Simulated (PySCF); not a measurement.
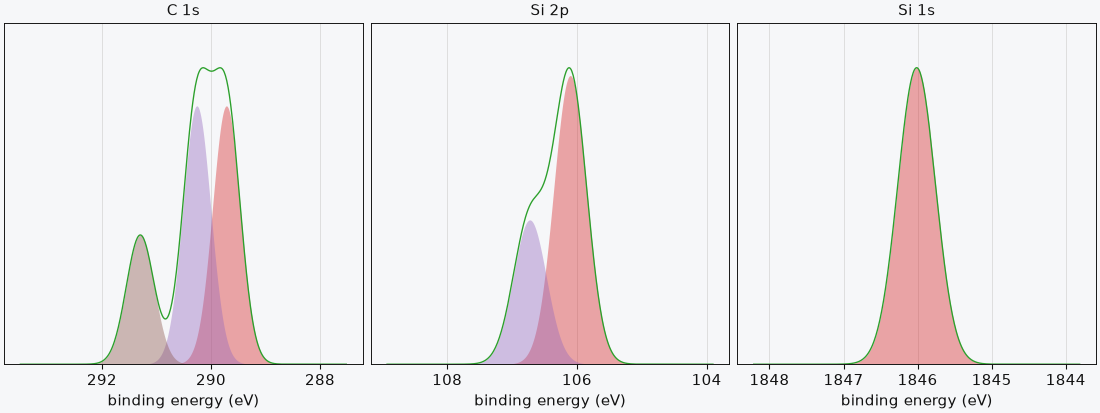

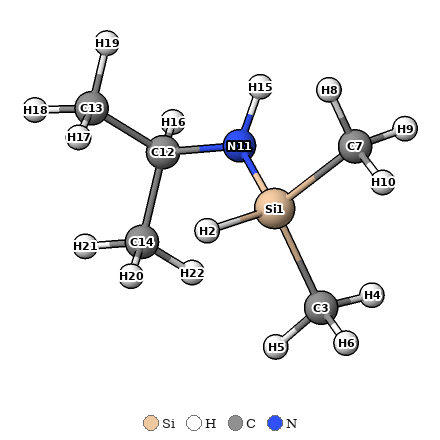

Simulated XPS of C₅H₁₅NSi (SiHMe2(NHiPr)), SMILES [H][Si](C)(C)NC(C)C. Vertical core-electron binding energies by ΔSCF (SCAN, pcX-2 on the ionised atom, pcseg-1 elsewhere, spin-free X2C; PySCF, at a PBE0-D3(BJ)/def2-SVP geometry (no frequency check)), gas phase, against the vacuum level. One atom of each kind was ionised; within a panel, areas follow the number of like atoms and 2j + 1 (2p levels are split by first-order spin-orbit coupling, an approximation), each panel is scaled alone, Gaussians of 0.6 eV full width. Only the regions named are shown. Lines closer than the width merge in the curve.

### Assign the components.

```csv
level,atoms,binding energy (eV)
C 1s,C12,291.3
C 1s,"C13, C14",290.3
C 1s,"C3, C7",289.7
Si 2p1/2,Si1,106.7
Si 2p3/2,Si1,106.1
Si 1s,Si1,1846.0
```

### How large is the chemical shift across the C 1s region?

1.6 eV, from C3, C7 at 289.7 eV to C12 at 291.3 eV.

Caveats: one conformer of a flexible molecule.

The PySCF run behind this (22 atoms in its input) took 56 s of wall time on 2 threads of AMD EPYC 7R43, with a peak memory of 0.91 GiB. The host was shared with other jobs.
